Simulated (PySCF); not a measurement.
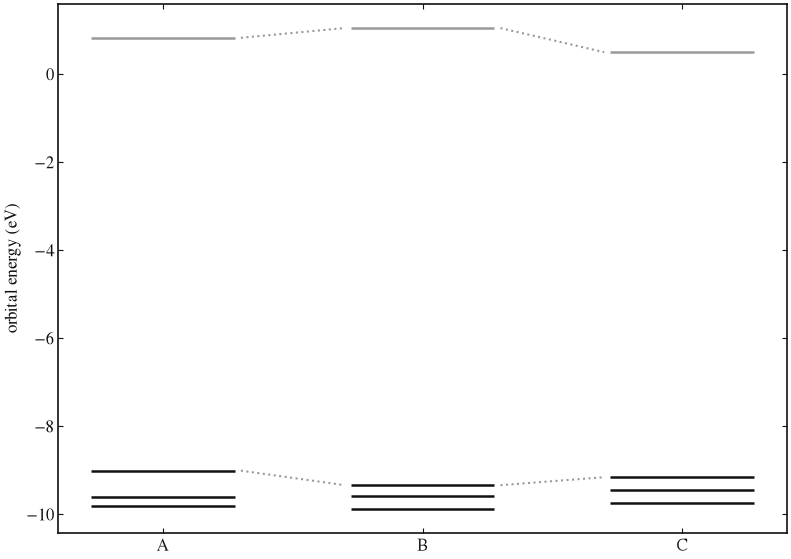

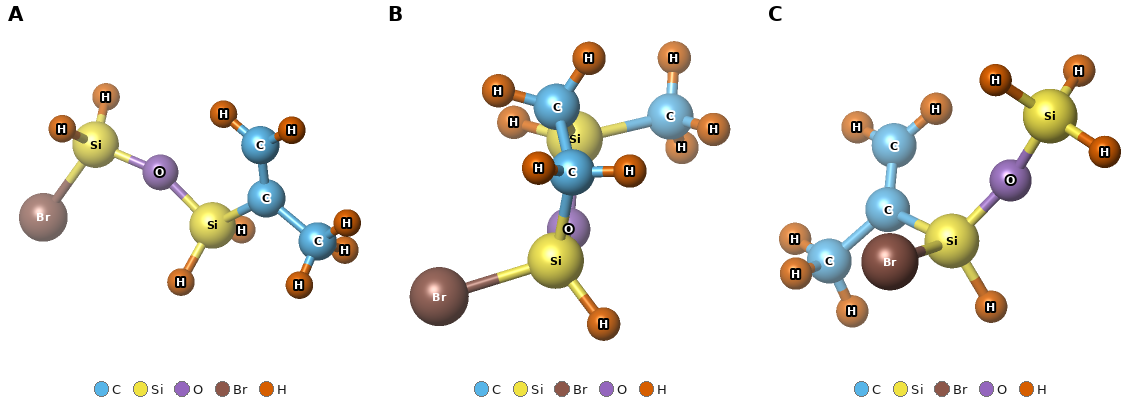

Related molecules: A is C₃H₉BrOSi₂, SMILES C=C(C)[SiH2]O[SiH2]Br; B is C₃H₉BrOSi₂, SMILES C[Si@@H]1CC[Si@@H](Br)O1; C is C₃H₉BrOSi₂, SMILES C=C(C)[Si@H](Br)O[SiH3]. Frontier orbital energies, CAM-B3LYP/def2-SVPD, PySCF 2.14.0, at a GFN2-xTB geometry (no frequency check); drawn are at most three filled levels and, in grey, the LUMO with any level within 0.03 eV of it; dotted lines join the HOMOs and the LUMOs.

### What does the change do to the frontier levels?

From A to B the HOMO falls by 0.33 eV and the LUMO rises by 0.22 eV, so the separation goes from 9.83 to 10.38 eV. From A to C the HOMO falls by 0.15 eV and the LUMO falls by 0.33 eV, so the separation goes from 9.83 to 9.65 eV.

Limits of at least one run: empty levels above zero depend strongly on the basis; one conformer of a flexible molecule; spin-orbit coupling is left out, and with Br it can shift these levels and split any degenerate set; the tight-binding geometry is rougher than a DFT one and adds to the error.

Timing: 3 timed runs behind this (TDDFT CAM-B3LYP/def2-SVPD; inputs of 16 atoms) needed 2.3 to 2.7 min of wall time each, on one thread of Arm Neoverse N1. The hosts were shared with other jobs, which can slow a run.
